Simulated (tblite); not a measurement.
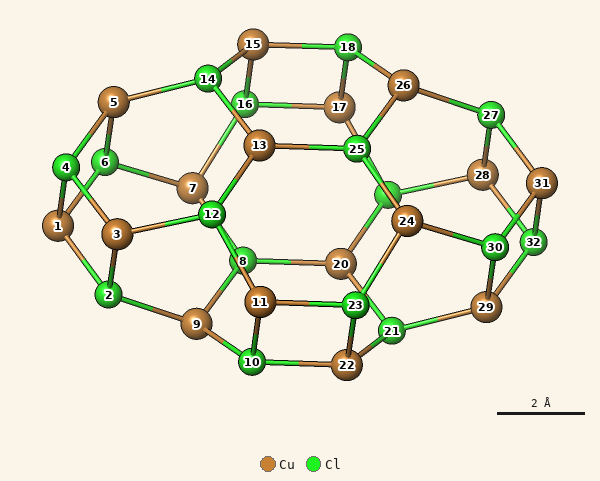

Fig. 1: The structure as given in the input (ball-and-stick view, seen at a tilt; atoms are numbered from 1 in the order of the input). Sticks mark near contacts. Bond lengths as drawn: Cl–Cu 2.19 to 2.33 Å.

# Geometry relaxation, with input and output: Cu$_{16}$Cl$_{16}$

Cu$_{16}$Cl$_{16}$, computed with GFN2-xTB geometry optimisation, gas phase (tblite 0.8.0).

### Input file
```
{"job": {"kind": "relax", "xc": "GFN2-xTB", "basis": "xTB"}, "charge": 0, "multiplicity": 1}
Cu    -1.121700    -0.001400    -5.518700
Cl    -1.151700     1.920900    -4.388000
Cu     1.154800     1.915900    -4.379800
Cl     1.127100     0.004700    -5.523000
Cu     1.148500    -1.918900    -4.377700
Cl    -1.152000    -1.918100    -4.383900
Cu    -2.100900    -1.965200    -2.269800
Cl    -2.207600     0.002900    -1.132700
Cu    -2.098100     1.965300    -2.266600
Cl    -1.150900     3.733200    -1.098400
Cu     1.146600     3.732800    -1.101900
Cl     2.099000     1.965200    -2.265800
Cu     2.207900     0.000700    -1.128700
Cl     2.103500    -1.967700    -2.268700
Cu     1.146200    -3.728800    -1.100100
Cl    -1.150300    -3.733200    -1.094200
Cu    -1.148300    -3.732100     1.100700
Cl     1.147000    -3.737400     1.099000
Cl    -2.102100    -1.965400     2.268300
Cu    -2.208500     0.000900     1.136400
Cl    -2.103600     1.970900     2.267500
Cu    -1.149300     3.735400     1.100100
Cl     1.151800     3.738400     1.107100
Cu     2.096800     1.962600     2.265000
Cl     2.211500     0.002400     1.135100
Cu     2.094700    -1.968300     2.268700
Cl     1.149200    -1.916000     4.380400
Cu    -1.150200    -1.917600     4.382100
Cu    -1.148900     1.918100     4.379100
Cl     1.149800     1.918000     4.384700
Cu     1.130200     0.000200     5.516000
Cl    -1.129700     0.001000     5.517000
```

The first line tells a small driver script what to run in tblite; the rest is the geometry in Å.

Command:
```bash
OMP_NUM_THREADS=8 python <driver script> task.json out
```

### What the program printed
```
step      E/eV     max force
  0   -3709.82907    1.425
  1   -3710.06841    1.244
  2   -3710.86651    0.393
  3   -3710.92327    0.413
  4   -3711.10426    0.473
  5   -3711.26514    0.469
  6   -3711.39021    0.389
  7   -3711.43307    0.266
  8   -3711.45081    0.245
  9   -3711.47460    0.183
 10   -3711.49887    0.144
 11   -3711.51267    0.138
 12   -3711.51856    0.141
 13   -3711.52361    0.135
 14   -3711.53137    0.121
 15   -3711.53923    0.110
 16   -3711.54470    0.108
 17   -3711.54837    0.098
 18   -3711.55282    0.093
 19   -3711.55927    0.094
 20   -3711.56542    0.086
 21   -3711.56902    0.106
 22   -3711.57133    0.101
 23   -3711.57420    0.078
 24   -3711.57793    0.062
 25   -3711.58159    0.073
 26   -3711.58424    0.101
 27   -3711.58643    0.109
 28   -3711.58942    0.099
 29   -3711.59324    0.075
 30   -3711.59623    0.063
 31   -3711.59752    0.057
 32   -3711.59812    0.055
 33   -3711.59893    0.051
 34   -3711.60045    0.046
 35   -3711.60258    0.059
 36   -3711.60464    0.061
 37   -3711.60629    0.070
 38   -3711.60826    0.089
 39   -3711.61183    0.103
 40   -3711.61839    0.103
 41   -3711.62806    0.133
 42   -3711.63798    0.155
 43   -3711.64501    0.171
 44   -3711.65039    0.154
 45   -3711.66030    0.126
 46   -3711.67247    0.127
 47   -3711.65822    0.496
 48   -3711.68895    0.139
 49   -3711.69404    0.139
 50   -3711.70457    0.182
 51   -3711.70958    0.162
 52   -3711.73625    0.129
 53   -3711.74149    0.133
 54   -3711.75154    0.149
 55   -3711.76053    0.200
 56   -3711.77520    0.192
 57   -3711.79531    0.176
 58   -3711.79965    0.178
 59   -3711.80289    0.153
 60   -3711.80900    0.096
 61   -3711.81438    0.063
 62   -3711.81706    0.044
 63   -3711.81799    0.043
 64   -3711.81866    0.045
 65   -3711.81985    0.052
 66   -3711.82171    0.052
 67   -3711.82362    0.058
 68   -3711.82472    0.054
 69   -3711.82518    0.042
 70   -3711.82549    0.033
 71   -3711.82579    0.025
 72   -3711.82597    0.022
 73   -3711.82607    0.019
```

### Trajectory as extended XYZ (Å, eV, eV/Å), 7 of the 24 frames kept, from step=0 to step=73
```
32
Properties=species:S:1:pos:R:3:forces:R:3 step=0 energy=-3709.82907
Cu   -1.1217   -0.0014   -5.5187   -0.5450   0.0110  -0.0820
Cl   -1.1517    1.9209   -4.3880   -0.6420   0.7080   0.2140
Cu    1.1548    1.9159   -4.3798    0.1770  -0.0370   0.6320
Cl    1.1271    0.0047   -5.5230    1.1160  -0.0410  -0.8860
Cu    1.1485   -1.9189   -4.3777    0.1900   0.0720   0.6120
Cl   -1.1520   -1.9181   -4.3839   -0.6420  -0.7150   0.2010
Cu   -2.1009   -1.9652   -2.2698    0.5050  -0.0080   0.0280
Cl   -2.2076    0.0029   -1.1327   -0.1960  -0.0220   0.0260
Cu   -2.0981    1.9653   -2.2666    0.5040   0.0160  -0.0030
Cl   -1.1509    3.7332   -1.0984   -0.5870   0.1920  -0.7570
Cu    1.1466    3.7328   -1.1019    0.2010  -0.5420  -0.4150
Cl    2.0990    1.9652   -2.2658   -0.0120   0.3330  -0.1720
Cu    2.2079    0.0007   -1.1287   -0.1440  -0.0120  -0.0340
Cl    2.1035   -1.9677   -2.2687   -0.0150  -0.3180  -0.1650
Cu    1.1462   -3.7288   -1.1001    0.2120   0.5410  -0.4590
Cl   -1.1503   -3.7332   -1.0942   -0.6180  -0.1770  -0.7990
Cu   -1.1483   -3.7321    1.1007   -0.2200   0.5440   0.4800
Cl    1.1470   -3.7374    1.0990    0.6220  -0.1830   0.7700
Cl   -2.1021   -1.9654    2.2683    0.0160  -0.3360   0.1750
Cu   -2.2085    0.0009    1.1364    0.1430   0.0070   0.0130
Cl   -2.1036    1.9709    2.2675    0.0150   0.3250   0.1740
Cu   -1.1493    3.7354    1.1001   -0.2000  -0.5420   0.4600
Cl    1.1518    3.7384    1.1071    0.5850   0.1900   0.7070
Cu    2.0968    1.9626    2.2650   -0.5020   0.0290   0.0040
Cl    2.2115    0.0024    1.1351    0.1960  -0.0360  -0.0190
Cu    2.0947   -1.9683    2.2687   -0.4960  -0.0010  -0.0330
Cl    1.1492   -1.9160    4.3804    0.6530  -0.7170  -0.1880
Cu   -1.1502   -1.9176    4.3821   -0.2020   0.0400  -0.6350
Cu   -1.1489    1.9181    4.3791   -0.2010  -0.0370  -0.6350
Cl    1.1498    1.9180    4.3847    0.6600   0.7170  -0.2050
Cu    1.1302    0.0002    5.5160    0.5060   0.0000   0.0820
Cl   -1.1297    0.0010    5.5170   -1.0820  -0.0020   0.9100
32
Properties=species:S:1:pos:R:3:forces:R:3 step=4 energy=-3711.10426
Cu   -1.1985    0.0006   -5.4938    0.1720  -0.0010   0.3170
Cl   -1.2541    2.0361   -4.3942    0.1150  -0.1120  -0.3100
Cu    1.1587    1.8699   -4.2702   -0.2610  -0.3650  -0.1390
Cl    1.3088   -0.0013   -5.6814   -0.1840   0.0100   0.1270
Cu    1.1559   -1.8680   -4.2702   -0.2550   0.3560  -0.1300
Cl   -1.2550   -2.0347   -4.3930    0.1100   0.1130  -0.3090
Cu   -1.9939   -1.9499   -2.2559    0.1800   0.0870   0.0520
Cl   -2.2540   -0.0001   -1.1177   -0.0670   0.0110   0.0830
Cu   -1.9910    1.9514   -2.2580    0.1800  -0.0890   0.0620
Cl   -1.2404    3.8008   -1.1960    0.1260   0.1940   0.2580
Cu    1.1541    3.6193   -1.1384   -0.2650  -0.0830   0.3210
Cl    2.1196    2.0121   -2.2918    0.2140  -0.1530   0.0610
Cu    2.1726   -0.0011   -1.1475   -0.0500   0.0030  -0.1130
Cl    2.1236   -2.0115   -2.2944    0.2110   0.1500   0.0580
Cu    1.1540   -3.6162   -1.1421   -0.2750   0.0780   0.3340
Cl   -1.2432   -3.7985   -1.1969    0.1400  -0.1990   0.2730
Cu   -1.1571   -3.6191    1.1453    0.2800   0.0750  -0.3430
Cl    1.2405   -3.8036    1.1973   -0.1420  -0.1940  -0.2660
Cl   -2.1226   -2.0119    2.2955   -0.2200   0.1580  -0.0640
Cu   -2.1731    0.0020    1.1510    0.0510  -0.0020   0.1130
Cl   -2.1238    2.0157    2.2943   -0.2160  -0.1550  -0.0620
Cu   -1.1556    3.6221    1.1432    0.2720  -0.0810  -0.3310
Cl    1.2405    3.8044    1.1972   -0.1300   0.1870  -0.2480
Cu    1.9902    1.9514    2.2559   -0.1780  -0.0870  -0.0640
Cl    2.2579   -0.0025    1.1209    0.0660   0.0180  -0.0880
Cu    1.9898   -1.9523    2.2539   -0.1790   0.0810  -0.0480
Cl    1.2538   -2.0339    4.3921   -0.1120   0.1040   0.3060
Cu   -1.1588   -1.8713    4.2713    0.2640   0.3650   0.1410
Cu   -1.1573    1.8721    4.2688    0.2630  -0.3660   0.1430
Cl    1.2555    2.0355    4.3926   -0.1160  -0.1080   0.3090
Cu    1.2004    0.0003    5.4914   -0.1720   0.0020  -0.3140
Cl   -1.3065    0.0009    5.6798    0.1790   0.0020  -0.1280
32
Properties=species:S:1:pos:R:3:forces:R:3 step=8 energy=-3711.45081
Cu   -1.1866    0.0011   -5.4076    0.0430  -0.0040   0.0370
Cl   -1.2655    2.0539   -4.4691    0.0140  -0.0010   0.1390
Cu    1.1005    1.7664   -4.2524   -0.0260  -0.1050   0.0130
Cl    1.3338   -0.0009   -5.7177   -0.1420   0.0040   0.0810
Cu    1.1003   -1.7651   -4.2510   -0.0330   0.1020   0.0080
Cl   -1.2679   -2.0528   -4.4691    0.0180   0.0060   0.1440
Cu   -1.9096   -1.9255   -2.2394    0.1810  -0.1520  -0.0650
Cl   -2.2875    0.0011   -1.0928    0.0600   0.0020  -0.0220
Cu   -1.9066    1.9269   -2.2414    0.1780   0.1500  -0.0580
Cl   -1.2448    3.8737   -1.1722   -0.0310  -0.1250  -0.1370
Cu    1.0974    3.5486   -1.0803    0.0050  -0.1140  -0.0590
Cl    2.1726    1.9986   -2.2900   -0.0670   0.0110  -0.0280
Cu    2.1472   -0.0010   -1.1810    0.0640   0.0030  -0.0130
Cl    2.1755   -1.9976   -2.2931   -0.0710  -0.0220  -0.0130
Cu    1.0952   -3.5469   -1.0825    0.0130   0.1190  -0.0630
Cl   -1.2455   -3.8717   -1.1713   -0.0350   0.1250  -0.1420
Cu   -1.0977   -3.5499    1.0845   -0.0140   0.1220   0.0620
Cl    1.2426   -3.8761    1.1717    0.0350   0.1270   0.1430
Cl   -2.1765   -1.9971    2.2937    0.0720  -0.0190   0.0140
Cu   -2.1475    0.0021    1.1828   -0.0640  -0.0020   0.0170
Cl   -2.1768    2.0010    2.2926    0.0710   0.0150   0.0220
Cu   -1.0971    3.5518    1.0847   -0.0110  -0.1170   0.0540
Cl    1.2436    3.8751    1.1734    0.0320  -0.1210   0.1410
Cu    1.9064    1.9284    2.2386   -0.1750   0.1430   0.0630
Cl    2.2911   -0.0006    1.0953   -0.0630   0.0030   0.0190
Cu    1.9066   -1.9287    2.2377   -0.1800  -0.1500   0.0690
Cl    1.2666   -2.0543    4.4690   -0.0190   0.0050  -0.1470
Cu   -1.1019   -1.7677    4.2532    0.0340   0.1080  -0.0070
Cu   -1.1004    1.7685    4.2513    0.0320  -0.1060  -0.0090
Cl    1.2679    2.0551    4.4681   -0.0200  -0.0060  -0.1410
Cu    1.1862    0.0008    5.4060   -0.0400  -0.0010  -0.0390
Cl   -1.3308    0.0015    5.7175    0.1380  -0.0010  -0.0830
32
Properties=species:S:1:pos:R:3:forces:R:3 step=30 energy=-3711.59623
Cu   -1.3066    0.0007   -5.3947    0.0080   0.0010  -0.0190
Cl   -1.2570    2.0612   -4.4796   -0.0200   0.0360   0.0040
Cu    1.0965    1.6676   -4.2535    0.0100   0.0160   0.0240
Cl    1.1705    0.0005   -5.7934    0.0330  -0.0020  -0.0540
Cu    1.0964   -1.6674   -4.2541    0.0080  -0.0150   0.0240
Cl   -1.2587   -2.0595   -4.4795   -0.0170  -0.0360   0.0030
Cu   -1.7321   -1.9604   -2.2664    0.0160  -0.0090  -0.0060
Cl   -2.0089    0.0015   -1.1181    0.0270   0.0000   0.0370
Cu   -1.7320    1.9634   -2.2664    0.0160   0.0080  -0.0080
Cl   -1.2051    3.8684   -1.1708   -0.0060  -0.0170  -0.0040
Cu    1.1253    3.4333   -1.0758    0.0100  -0.0050  -0.0030
Cl    2.2171    1.9539   -2.3359   -0.0220   0.0140   0.0030
Cu    2.2433   -0.0001   -1.1431   -0.0520   0.0000  -0.0220
Cl    2.2158   -1.9544   -2.3354   -0.0220  -0.0120   0.0000
Cu    1.1238   -3.4336   -1.0758    0.0110   0.0050  -0.0030
Cl   -1.2061   -3.8663   -1.1709   -0.0080   0.0180  -0.0040
Cu   -1.1265   -3.4315    1.0756   -0.0110   0.0040   0.0040
Cl    1.2031   -3.8664    1.1710    0.0080   0.0180   0.0060
Cl   -2.2179   -1.9526    2.3365    0.0230  -0.0120  -0.0010
Cu   -2.2439    0.0013    1.1431    0.0520   0.0000   0.0240
Cl   -2.2175    1.9548    2.3371    0.0230   0.0130  -0.0030
Cu   -1.1259    3.4336    1.0757   -0.0120  -0.0050   0.0050
Cl    1.2039    3.8666    1.1710    0.0090  -0.0170   0.0040
Cu    1.7324    1.9619    2.2672   -0.0160   0.0080   0.0060
Cl    2.0099    0.0002    1.1186   -0.0270  -0.0010  -0.0360
Cu    1.7319   -1.9617    2.2676   -0.0160  -0.0090   0.0050
Cl    1.2576   -2.0610    4.4807    0.0170  -0.0340  -0.0050
Cu   -1.0969   -1.6663    4.2544   -0.0080  -0.0150  -0.0240
Cu   -1.0966    1.6688    4.2551   -0.0080   0.0160  -0.0250
Cl    1.2584    2.0612    4.4801    0.0170   0.0350  -0.0040
Cu    1.3066    0.0003    5.3939   -0.0070   0.0000   0.0200
Cl   -1.1701    0.0012    5.7945   -0.0330  -0.0010   0.0520
32
Properties=species:S:1:pos:R:3:forces:R:3 step=46 energy=-3711.67247
Cu   -1.2610    0.0008   -5.4881   -0.0090   0.0030   0.0210
Cl   -1.2896    2.0756   -4.5462    0.0210  -0.1070  -0.0640
Cu    1.0802    1.6731   -4.3500   -0.0280  -0.0120  -0.1040
Cl    1.1936    0.0005   -5.9108   -0.0530   0.0010   0.0730
Cu    1.0780   -1.6719   -4.3493   -0.0210   0.0100  -0.0980
Cl   -1.2899   -2.0735   -4.5467    0.0180   0.1040  -0.0580
Cu   -1.5561   -1.8868   -2.3178   -0.0040  -0.0690   0.0500
Cl   -1.4012    0.0000   -1.0039    0.0670   0.0040  -0.1030
Cu   -1.5548    1.8874   -2.3185   -0.0050   0.0690   0.0570
Cl   -1.2092    3.8254   -1.1945    0.0500   0.0050   0.0740
Cu    1.1694    3.4344   -1.0547   -0.0560  -0.0020   0.0310
Cl    2.1341    1.9568   -2.4188    0.0120  -0.0250   0.1190
Cu    1.7988   -0.0004   -1.2457   -0.0460   0.0020  -0.0120
Cl    2.1363   -1.9569   -2.4188    0.0090   0.0270   0.1110
Cu    1.1703   -3.4318   -1.0541   -0.0590  -0.0010   0.0340
Cl   -1.2100   -3.8229   -1.1928    0.0510  -0.0100   0.0660
Cu   -1.1718   -3.4346    1.0552    0.0550   0.0040  -0.0280
Cl    1.2075   -3.8254    1.1942   -0.0480  -0.0070  -0.0710
Cl   -2.1371   -1.9567    2.4185   -0.0030   0.0280  -0.1040
Cu   -1.7987    0.0015    1.2484    0.0450   0.0010   0.0050
Cl   -2.1355    1.9608    2.4176   -0.0080  -0.0350  -0.1010
Cu   -1.1684    3.4357    1.0555    0.0580   0.0030  -0.0400
Cl    1.2105    3.8255    1.1942   -0.0500   0.0040  -0.0700
Cu    1.5534    1.8867    2.3181    0.0060   0.0720  -0.0530
Cl    1.4005    0.0001    1.0045   -0.0680   0.0020   0.1040
Cu    1.5532   -1.8874    2.3159    0.0050  -0.0700  -0.0450
Cl    1.2895   -2.0701    4.5459   -0.0170   0.0990   0.0580
Cu   -1.0792   -1.6720    4.3518    0.0170   0.0040   0.0820
Cu   -1.0777    1.6718    4.3494    0.0170  -0.0060   0.0890
Cl    1.2903    2.0716    4.5468   -0.0180  -0.0960   0.0590
Cu    1.2608    0.0013    5.4946    0.0090  -0.0040  -0.0230
Cl   -1.1954    0.0002    5.9093    0.0520   0.0040  -0.0610
32
Properties=species:S:1:pos:R:3:forces:R:3 step=69 energy=-3711.82518
Cu   -1.2809   -0.0010   -5.4910   -0.0190   0.0220  -0.0020
Cl   -1.2869    2.0736   -4.5953    0.0040  -0.0070  -0.0100
Cu    1.0966    1.6616   -4.3647   -0.0160  -0.0220  -0.0310
Cl    1.1804   -0.0004   -5.9255    0.0160   0.0080   0.0330
Cu    1.0958   -1.6600   -4.3665   -0.0050   0.0130  -0.0070
Cl   -1.2880   -2.0698   -4.5969    0.0010  -0.0170   0.0060
Cu   -1.5571   -2.0058   -2.3597    0.0040  -0.0040  -0.0010
Cl   -1.1970    0.0008   -1.2035    0.0070   0.0000  -0.0050
Cu   -1.5561    2.0089   -2.3591    0.0010  -0.0090  -0.0050
Cl   -1.2315    3.8901   -1.1740   -0.0010   0.0040   0.0210
Cu    1.1305    3.4510   -1.0557    0.0050  -0.0050  -0.0140
Cl    2.0513    1.8973   -2.3578   -0.0040   0.0180   0.0340
Cu    1.4323    0.0009   -1.1505    0.0080  -0.0010  -0.0010
Cl    2.0501   -1.8984   -2.3545   -0.0050  -0.0010   0.0020
Cu    1.1293   -3.4492   -1.0575   -0.0030  -0.0110   0.0090
Cl   -1.2326   -3.8896   -1.1715   -0.0050   0.0070  -0.0080
Cu   -1.1309   -3.4495    1.0568   -0.0010  -0.0040   0.0040
Cl    1.2311   -3.8889    1.1733    0.0050   0.0070  -0.0020
Cl   -2.0534   -1.8979    2.3545    0.0160  -0.0010   0.0060
Cu   -1.4330    0.0009    1.1493   -0.0100  -0.0010   0.0080
Cl   -2.0518    1.9003    2.3536    0.0100  -0.0090   0.0180
Cu   -1.1297    3.4499    1.0593    0.0070   0.0180  -0.0220
Cl    1.2326    3.8889    1.1722    0.0030   0.0000   0.0050
Cu    1.5569    2.0068    2.3595   -0.0040  -0.0010   0.0090
Cl    1.1967   -0.0003    1.2044   -0.0070   0.0050  -0.0030
Cu    1.5558   -2.0049    2.3609   -0.0030  -0.0070   0.0010
Cl    1.2870   -2.0704    4.5975   -0.0010  -0.0110   0.0000
Cu   -1.0964   -1.6582    4.3691   -0.0020   0.0010  -0.0160
Cu   -1.0961    1.6599    4.3694   -0.0030  -0.0010  -0.0190
Cl    1.2874    2.0707    4.5978    0.0010   0.0150  -0.0080
Cu    1.2799    0.0005    5.4914    0.0250  -0.0030   0.0060
Cl   -1.1814    0.0011    5.9234   -0.0240  -0.0010  -0.0060
32
Properties=species:S:1:pos:R:3:forces:R:3 step=73 energy=-3711.82607
Cu   -1.2848    0.0016   -5.4875   -0.0140  -0.0090  -0.0010
Cl   -1.2872    2.0744   -4.5980   -0.0020   0.0040  -0.0030
Cu    1.0945    1.6558   -4.3670    0.0050   0.0050   0.0170
Cl    1.1830    0.0005   -5.9226    0.0100  -0.0050   0.0080
Cu    1.0949   -1.6553   -4.3659   -0.0020   0.0000   0.0050
Cl   -1.2888   -2.0736   -4.5976    0.0030   0.0070  -0.0090
Cu   -1.5568   -2.0061   -2.3618    0.0030  -0.0010   0.0030
Cl   -1.1944    0.0008   -1.2066    0.0030   0.0000   0.0040
Cu   -1.5562    2.0077   -2.3618    0.0040   0.0040   0.0030
Cl   -1.2318    3.8901   -1.1723   -0.0050  -0.0020  -0.0050
Cu    1.1304    3.4523   -1.0577   -0.0040   0.0110   0.0110
Cl    2.0499    1.8997   -2.3523   -0.0080  -0.0030  -0.0140
Cu    1.4338    0.0007   -1.1490    0.0070  -0.0010   0.0030
Cl    2.0487   -1.8987   -2.3530   -0.0070  -0.0040   0.0000
Cu    1.1283   -3.4524   -1.0567    0.0010  -0.0040   0.0020
Cl   -1.2334   -3.8882   -1.1734   -0.0050   0.0000   0.0060
Cu   -1.1303   -3.4519    1.0578    0.0010  -0.0050  -0.0050
Cl    1.2319   -3.8876    1.1739    0.0030  -0.0010  -0.0020
Cl   -2.0505   -1.8981    2.3539    0.0070  -0.0040  -0.0040
Cu   -1.4348    0.0007    1.1488   -0.0050   0.0000  -0.0020
Cl   -2.0497    1.8994    2.3544    0.0080   0.0090  -0.0110
Cu   -1.1282    3.4539    1.0570   -0.0040  -0.0010   0.0060
Cl    1.2332    3.8885    1.1736    0.0060   0.0000  -0.0040
Cu    1.5565    2.0065    2.3626   -0.0030   0.0020  -0.0040
Cl    1.1943    0.0003    1.2065   -0.0050   0.0000  -0.0030
Cu    1.5557   -2.0058    2.3629   -0.0030  -0.0010  -0.0020
Cl    1.2876   -2.0735    4.5990   -0.0040   0.0020   0.0060
Cu   -1.0964   -1.6550    4.3658    0.0050   0.0030   0.0010
Cu   -1.0963    1.6567    4.3657    0.0070  -0.0030   0.0030
Cl    1.2883    2.0742    4.5982   -0.0050  -0.0040   0.0090
Cu    1.2845    0.0002    5.4885    0.0100   0.0020   0.0010
Cl   -1.1848    0.0009    5.9237   -0.0050   0.0000  -0.0180
```

### Summary

```tsv
quantity	value
outcome	converged
total energy	−3711.8261 eV
HOMO	−10.04 eV
LUMO	−3.57 eV
point group	C2h
dipole moment	0.01 D
hardware	8 CPU threads, shared host
wall time	19 s (CPU time 26 s)
peak memory	0.17 GiB
```

Hardware used: 8 threads of Arm Neoverse N1. The machine was shared with other jobs.
